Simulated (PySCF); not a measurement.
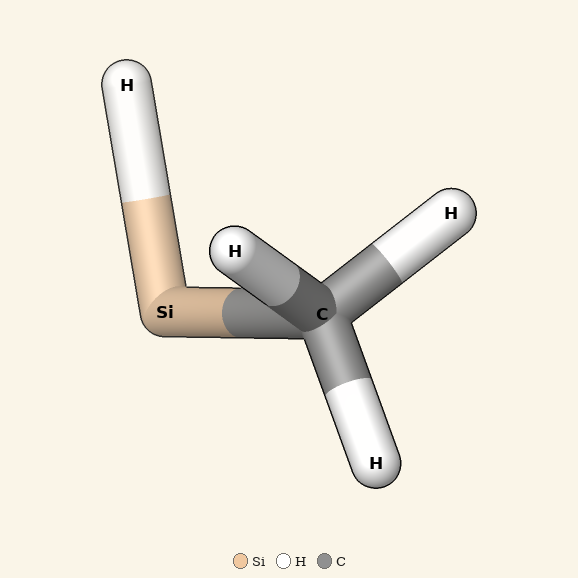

Computed geometry: PBE0-D4/def2-TZVP optimisation. No frequency run is at hand to confirm it as a minimum. Properties computed with CCSD(T)/CBS estimate, frozen core: MP2 correlation extrapolated from def2-TZVPP and def2-QZVPP, CCSD(T) minus MP2 from the smaller set (PySCF 2.14.0).

Computed properties:

The species is CH₄Si.
- T1 diagnostic: 0.013
